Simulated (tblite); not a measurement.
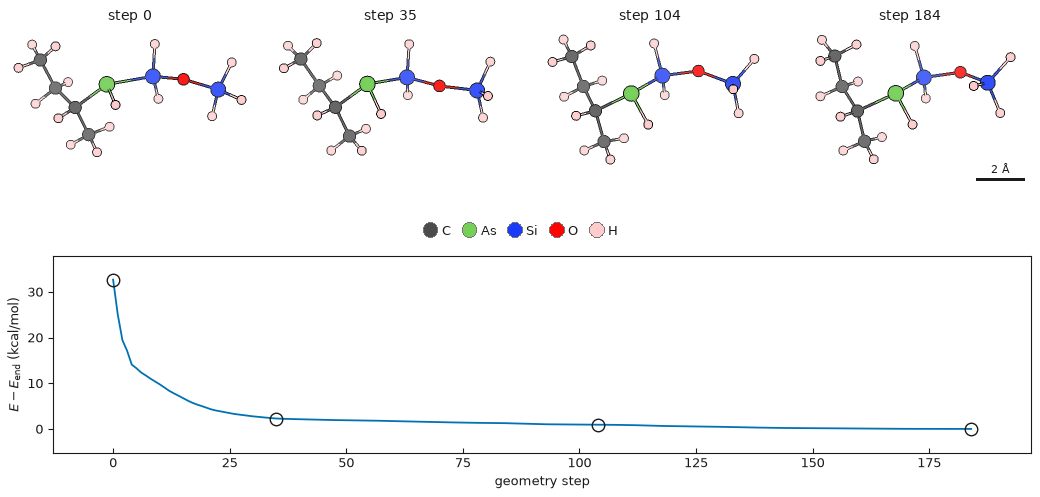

Frames of a relaxation of C4H15AsOSi2, marked on the history of the run. Style: ball-and-stick. Shown face on.

Method: GFN2-xTB geometry optimisation, gas phase (tblite). 

> Describe the path.

After 184 geometry steps the energy has fallen by 32.7 kcal/mol. The atom that moves furthest after the best rigid fit is an H atom (2.23 Å). By element the largest moves are H 2.23 Å, O 1.44 Å, Si 0.81 Å, C 0.67 Å, As 0.54 Å. Near-neighbour distances that change, for instance: O–Si 1.729 → 1.632 Å, O–Si 1.707 → 1.613 Å, As–C 1.939 → 2.010 Å, As–H 1.573 → 1.509 Å. Among the angles between lasting bonds that change: Si–O–Si 112.4° → 144.9°, C–As–Si 113.8° → 99.1°, Si–As–H 106.9° → 93.2°. Among other motions, groups turn about O–Si by about 130°, O–Si by about 125°, As–C by about 40°. From step 0 to 35: an H atom moves most (0.73 Å), energy −30.4 kcal/mol. From step 35 to 104: the O atom moves most (0.78 Å), energy −1.36 kcal/mol. From step 104 to 184: an H atom moves most (0.82 Å), energy −0.92 kcal/mol.

```json
{"step": "0", "E − E(0), kcal/mol": "0.00"}
{"step": "1", "E − E(0), kcal/mol": "-7.62"}
{"step": "2", "E − E(0), kcal/mol": "-13.25"}
{"step": "3", "E − E(0), kcal/mol": "-15.57"}
{"step": "4", "E − E(0), kcal/mol": "-18.60"}
{"step": "5", "E − E(0), kcal/mol": "-19.39"}
{"step": "6", "E − E(0), kcal/mol": "-20.31"}
{"step": "7", "E − E(0), kcal/mol": "-20.96"}
{"step": "8", "E − E(0), kcal/mol": "-21.66"}
{"step": "9", "E − E(0), kcal/mol": "-22.29"}
{"step": "10", "E − E(0), kcal/mol": "-22.92"}
{"step": "19", "E − E(0), kcal/mol": "-27.67"}
{"step": "28", "E − E(0), kcal/mol": "-29.65"}
{"step": "37", "E − E(0), kcal/mol": "-30.47"}
{"step": "47", "E − E(0), kcal/mol": "-30.72"}
{"step": "56", "E − E(0), kcal/mol": "-30.85"}
{"step": "65", "E − E(0), kcal/mol": "-31.06"}
{"step": "74", "E − E(0), kcal/mol": "-31.27"}
{"step": "83", "E − E(0), kcal/mol": "-31.39"}
{"step": "92", "E − E(0), kcal/mol": "-31.64"}
{"step": "102", "E − E(0), kcal/mol": "-31.74"}
{"step": "111", "E − E(0), kcal/mol": "-31.83"}
{"step": "120", "E − E(0), kcal/mol": "-32.06"}
{"step": "129", "E − E(0), kcal/mol": "-32.18"}
{"step": "138", "E − E(0), kcal/mol": "-32.37"}
{"step": "147", "E − E(0), kcal/mol": "-32.49"}
{"step": "157", "E − E(0), kcal/mol": "-32.58"}
{"step": "166", "E − E(0), kcal/mol": "-32.63"}
{"step": "175", "E − E(0), kcal/mol": "-32.66"}
{"step": "184", "E − E(0), kcal/mol": "-32.67"}
```

The GFN2-xTB geometry optimisation behind this (23 atoms in its input) took 3.8 s (wall time) on one thread of Arm Neoverse N1, with a peak memory of 0.19 GiB. The host was shared, so the time is rough.
